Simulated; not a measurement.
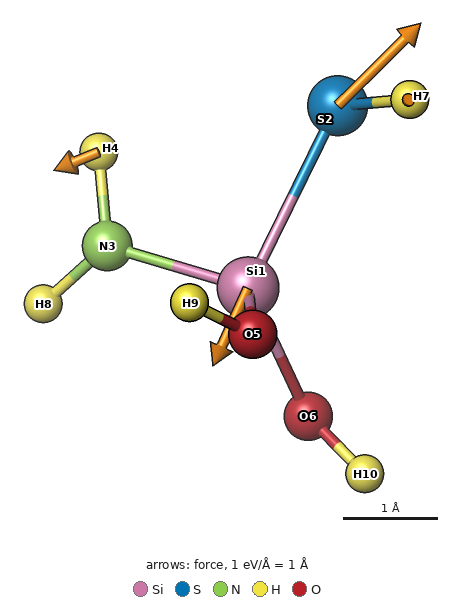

Starting geometry of SiNH₅SO₂ with the computed forces as orange arrows. The picture is a ball-and-stick view, seen at a tilt.

The run was meant to prepare an end point of a later path (reaction) calculation, from a guessed geometry; whether the relaxed structure still is that end point isn't judged here.

Computed with RKS BLYP/6-31G.

Input
```yaml
crystal:
  periodic: [false, false, false]
  atoms:
    - { symbol: Si, position_ang: [-0.021744, -0.077046, 0.202863] }
    - { symbol: S, position_ang: [2.036788, -0.183578, -0.534093] }
    - { symbol: "N", position_ang: [-0.746777, -0.715077, -1.245664] }
    - { symbol: H, position_ang: [-0.102246, -0.76707, -2.035648] }
    - { symbol: O, position_ang: [-0.416063, 1.524382, 0.763386] }
    - { symbol: O, position_ang: [-0.48143, -1.074606, 1.538937] }
    - { symbol: H, position_ang: [2.576514, 0.947799, 0.079102] }
    - { symbol: H, position_ang: [-1.647258, -1.177008, -1.331042] }
    - { symbol: H, position_ang: [-0.694691, 2.212411, 0.116925] }
    - { symbol: H, position_ang: [-0.503195, -0.690206, 2.445334] }
basis:
  gaussian: { orbitals: "6-31G" }
hamiltonian:
  xc: blyp
relax:
  f_tol: 0.03
  max_steps: 50
```

Command:
```bash
dft run input.yaml --threads 1 --pin off --max-ram 2048MiB --backend cpu --events-out ev --progress --plain --runs-dir out
```

Question: Is this structure relaxed? If not, where do the atoms go?

Answer: It isn't relaxed: the largest force vector, on S2, is 1.27 eV/Å. The final displacements follow the starting forces only in part (cosine between the two patterns 0.38). The largest move after the best rigid fit is that of H4, 0.33 Å. By element the largest moves are H 0.33 Å, S 0.22 Å, O 0.08 Å, Si 0.08 Å, N 0.06 Å. Near-neighbour distances that change, for instance: Si1–S2 2.189 → 2.264 Å, N3–H4 1.021 → 1.016 Å, S2–H7 1.395 → 1.391 Å. Among the angles between lasting bonds that change: Si1–N3–H4 113.6° → 123.0°, S2–Si1–N3 95.4° → 104.4°, Si1–N3–H8 127.3° → 121.1°. The energy falls by 3.51 kcal/mol in 6 geometry steps. The largest force component goes from 1.3 to 0.022 eV/Å. The run took 44 s on 1 thread of AMD EPYC 7R43 64-Core Processor (Zen 3), with other jobs on the host, peak memory 0.17 GiB.
